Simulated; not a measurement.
# Phonons of MgS

A single layer of MgS with a square cell, 2.9 Å from its lowest to its highest nuclei, a = 3.588 Å in the plane. The plot shows phonons computed with PBE by linear response on a 4 × 4 × 1 mesh of wavevectors.

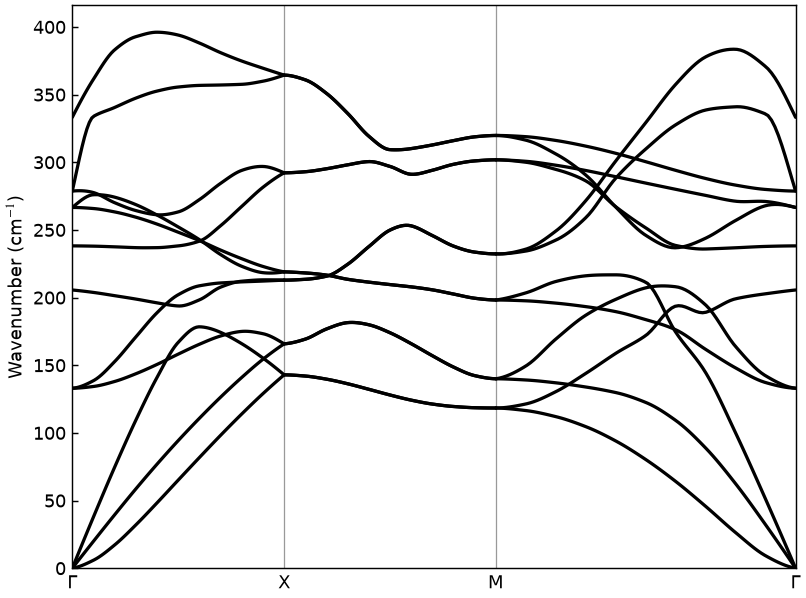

**How many atoms does the primitive cell hold, judging by the number of branches?** Four: there are 12 branches, three for each atom.

**What is the highest frequency on the path, in cm⁻¹ and in THz?** 396 cm⁻¹, which is 11.87 THz.

Cost of the run (DFPT phonons, PBE, MgS, 4 atoms, k-mesh 8×8×1, cutoff 420 eV, q-mesh 4×4×1): 3.6 min of wall time on 8 threads of Arm Neoverse V1, shared host.
